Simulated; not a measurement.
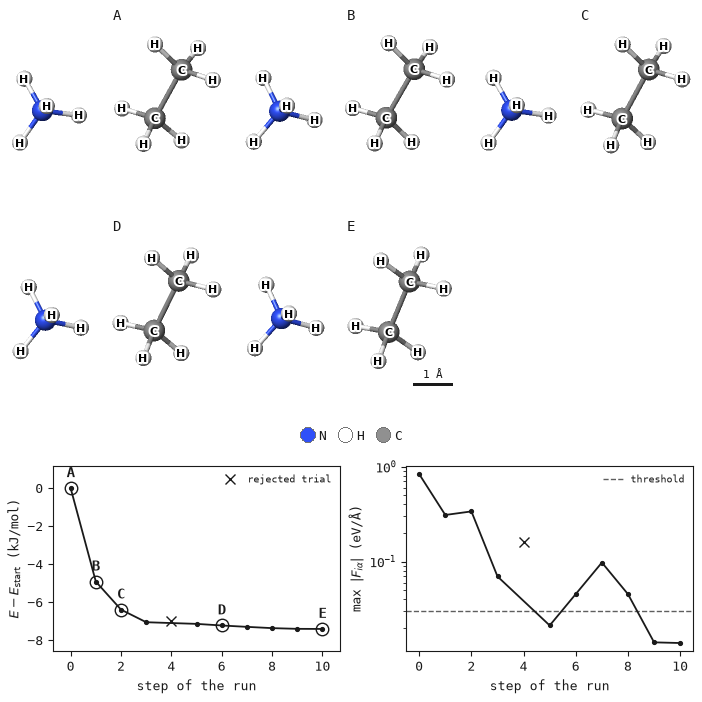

Frames of a relaxation of C2H10N (charge +1) (coarse preliminary run), marked on the history of the run. A ball-and-stick model, seen from a free direction.

Computed with an electronic-structure code, RKS PBE-D4/def2-SVP. Set-up: force threshold 0.03 eV/Å; at most 250 steps.

What happens along the run?

After 9 accepted moves (10 points after the start) the energy has fallen by 7.40 kJ/mol. The largest force component goes from 0.84 to 0.014 eV/Å. The line search rejected the trial step at point 4 of the run. The forces were under the threshold at step 5, but the run went on from there. The atom that moves furthest after the best rigid fit is an H atom (0.31 Å). By element the largest moves are H 0.31 Å, C 0.17 Å, N 0.16 Å. Near-neighbour distances that change, for instance: C–H 1.094 → 1.116 Å, H–N 1.026 → 1.036 Å, H–N 1.053 → 1.059 Å. Bond angles that change, for instance: H–C–H 106.4° → 103.8°, C–C–H 109.7° → 112.0°. Cost: 8 s on 4 threads of Arm Neoverse V2, with other jobs on the host. From step 0 to 1: H atoms move most (0.18 Å), energy −4.91 kJ/mol. From step 1 to 2: an H atom moves most (0.13 Å), energy −1.47 kJ/mol. From step 2 to 6: an H atom moves most (0.13 Å), energy −0.83 kJ/mol. From step 6 to 10: an H atom moves most (0.15 Å), energy −0.18 kJ/mol.
